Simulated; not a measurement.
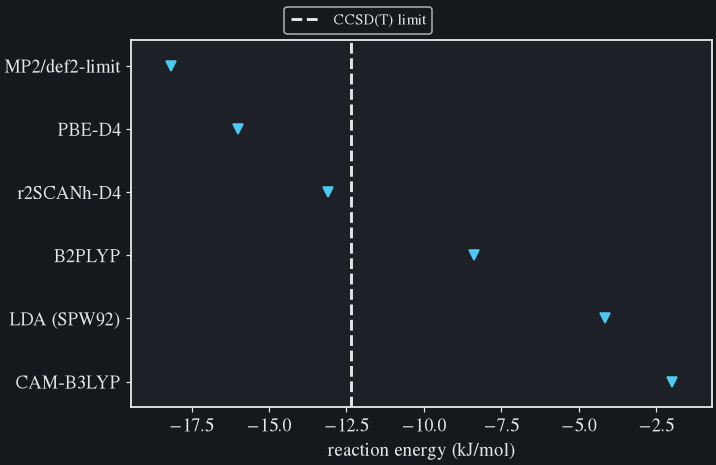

Electronic reaction energy of CH₆FNSi (CN[SiH2]F) + HI (I) → SiH₂IF (F[SiH2]I) + CH₅N (CN) (SMILES in brackets) at several levels (functionals in def2-TZVPP unless a basis is named), isolated molecules at PBE0-D4 triple-zeta geometries, minima by their frequencies, no zero-point or thermal terms. The line is frozen-core CCSD(T) at the basis limit (MP2 extrapolated from triple and quadruple zeta, plus CCSD(T) less MP2 in a smaller set). B2PLYP holds a correlation term that converges slowly with the basis, so part of the distance to the limit is basis error. No dispersion term is added to B2PLYP and CAM-B3LYP. Core potentials past Kr. The limit lies 7.7 kJ/mol from CCSD(T)/def2-TZVPP, so the line itself is uncertain by a part of that.

### What do zero-point energy and temperature add?

Zero-point change 12.2 kJ/mol; at 298.15 K and 1 bar the CCSD(T) limit plus thermal terms gives an enthalpy of reaction of −1.9 and a free energy of −7.2 kJ/mol (harmonic PBE0-D4 modes, ideal gas).

### Give the values.

```tsv
level	kJ/mol	less CCSD(T) limit
MP2/def2-limit	−18.2	−5.8
PBE-D4	−16.0	−3.7
r2SCANh-D4	−13.1	−0.8
B2PLYP	−8.4	4.0
LDA (SPW92)	−4.2	8.2
CAM-B3LYP	−2.0	10.4
CCSD(T) limit	−12.4	0.0
```

Note: outer-core shells are correlated without core-valence functions, which makes the correlated values less sure; spin-orbit coupling is left out, and with I it can shift these values; one conformer of each flexible molecule.
